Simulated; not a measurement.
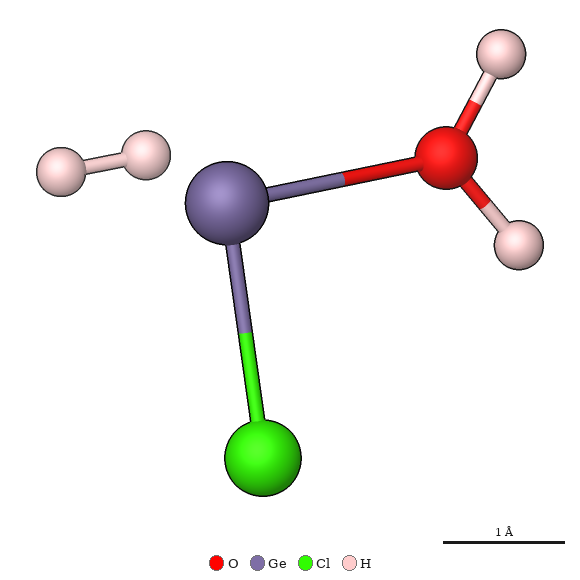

The structure as it stands in the input.

Input:

```yaml
crystal:
  periodic: [false, false, false]
  atoms:
    - {symbol: O, position_ang: [-0.953478, -0.141321, -0.977403]}
    - {symbol: Ge, position_ang: [0.943763, -0.184416, -0.037589]}
    - {symbol: Cl, position_ang: [0.400051, -1.980379, 1.014326]}
    - {symbol: H, position_ang: [-1.613607, -0.860576, -0.858209]}
    - {symbol: H, position_ang: [-1.239782, 0.448536, -1.708006]}
    - {symbol: H, position_ang: [0.116946, 1.449284, 1.866083]}
    - {symbol: H, position_ang: [-0.537851, 1.418653, 1.453951]}
basis:
  gaussian: {orbitals: def2-TZVP}
total_charge: 1
hamiltonian: {xc: pbe0, dispersion: d4}
relax: {f_tol: 0.005, max_steps: 200}
```

It was started with:

```sh
dft run in.yaml --threads 2 --pin off --events-out ev --progress --plain --max-ram 4352MiB
```

Result (its end):

```
996 factors; their error is unknown
mean field -71134.36355379 eV, -2614.1396439985 hartree, gradient 6.3e-5 eV, S^2 0.000000; 1 other end points of the search recorded, 0 dependent functions left out
the calculation of the forces begins
reference -71134.36357945 eV, -2614.1396449415 hartree; 30, 30 occupied and 110, 110 virtual orbitals, 996 factors
Total energy: -71134.46120155 eV, -2614.1432324873 hartree
Atom 0 at    -0.936630    -0.174165    -1.038596 Å, force     0.000131     0.000206    -0.000117 eV/Å
Atom 1 at     0.910810    -0.176648    -0.073402 Å, force    -0.000244    -0.000049    -0.000051 eV/Å
Atom 2 at     0.356086    -1.900994     1.023830 Å, force     0.000029     0.000018     0.000157 eV/Å
Atom 3 at    -1.620491    -0.839691    -0.870542 Å, force     0.000358     0.000288    -0.000152 eV/Å
Atom 4 at    -1.225690     0.434062    -1.733574 Å, force    -0.000287    -0.000277     0.000171 eV/Å
Atom 5 at    -0.027108     1.695261     1.542804 Å, force    -0.000210    -0.000868     0.000126 eV/Å
Atom 6 at    -0.340935     1.111957     1.902632 Å, force     0.000223     0.000683    -0.000135 eV/Å
Dipole moment:    -0.558441     0.546992    -0.624454 e Å
```

Cost: the PBE0-D4/def2-TZVP run behind this (7 atoms in its input) took 88 s on 2 threads of Arm Neoverse V1. The host was shared, so the time is rough. The program was a development build.
